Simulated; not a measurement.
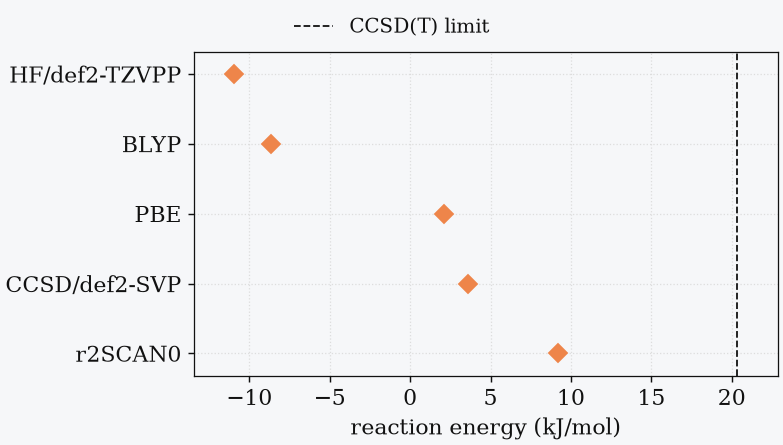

Electronic reaction energy of C₃H₂F₆ (FC(F)C(F)C(F)(F)F) + HF (F) → C₂H₂F₄ (FC(F)C(F)F) + CHF₃ (FC(F)F) (SMILES in brackets) at several levels (functionals in def2-TZVPP unless a basis is named), isolated molecules at PBE0-D4 triple-zeta geometries, minima by their frequencies, no zero-point or thermal terms. The line is frozen-core CCSD(T) at the basis limit (MP2 extrapolated from triple and quadruple zeta, plus CCSD(T) less MP2 in a smaller set). The distance of CCSD/def2-SVP to the limit includes basis error. The limit lies 5.3 kJ/mol from CCSD(T)/def2-TZVPP, so the line itself is uncertain by a part of that.

### What range do the values span, the line included?

From −10.9 kJ/mol (HF/def2-TZVPP) to 20.4 kJ/mol (CCSD(T) limit).

### Which level comes closest to the line (CCSD(T) limit), and which misses most?

Closest r2SCAN0 (9.2 kJ/mol), against 20.4 kJ/mol; farthest HF/def2-TZVPP (−10.9 kJ/mol).

Known limits of this run: one conformer of each flexible molecule.
